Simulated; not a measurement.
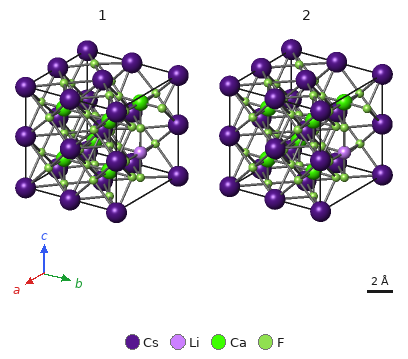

Two geometries of a defect cell of composition Cs₈LiCa₆F₂₄, drawn at one scale. One is the start of a relaxation, the other its converged end. A ball-and-stick model of the cell of the calculation, reduced to other axes (origin shifted), seen from a free direction. Lengths and directions refer to the drawn axes.

All numbers below come from DFT, PBEsol, PAW, plane waves. Set-up: plane-wave cutoff 420 eV; k-point mesh 1 × 1 × 1; mesh shifted by (0.25, 0.25, 0.25); collinear spin; atoms relaxed in a fixed cell; force threshold 0.03 eV/Å; at most 80 steps.

> Which of the two is the end point?

Structure 1 is the relaxed one. The largest moves, 0.17 Å, are those of Cs atoms. By element the largest moves are Cs 0.17 Å, F 0.12 Å, Ca 0.05 Å, Li 0.02 Å. The cell doesn't change. Some distances before and after: Cs–F 3.242 → 3.031 Å, Cs–F 3.118 → 3.307 Å, Cs–F 3.148 → 3.305 Å, Cs–F 3.167 → 3.306 Å. Among the angles between lasting bonds that change: Cs–F–Cs 179.7° → 172.4°, Cs–F–Cs 178.8° → 172.5°, Cs–F–Cs 179.3° → 173.0°. The energy falls by 0.347 eV per cell of the calculation in 3 geometry steps. Largest force component: 0.5 eV/Å at the start, 0.02 eV/Å at the end. The program noted that the starting moments weren't kept.

Time and hardware: a run of the PBEsol relaxation behind this (39 atoms in its input) took 11 s of wall time on one NVIDIA GB300 GPU, with 8 threads of Arm Neoverse V2. The command was `dft run in.yaml --threads 8 --pin off --max-ram 118750MiB --runs-dir r --events-out ev --progress --plain --backend cuda --devices 0,`. The host was shared, and the program was a development build.
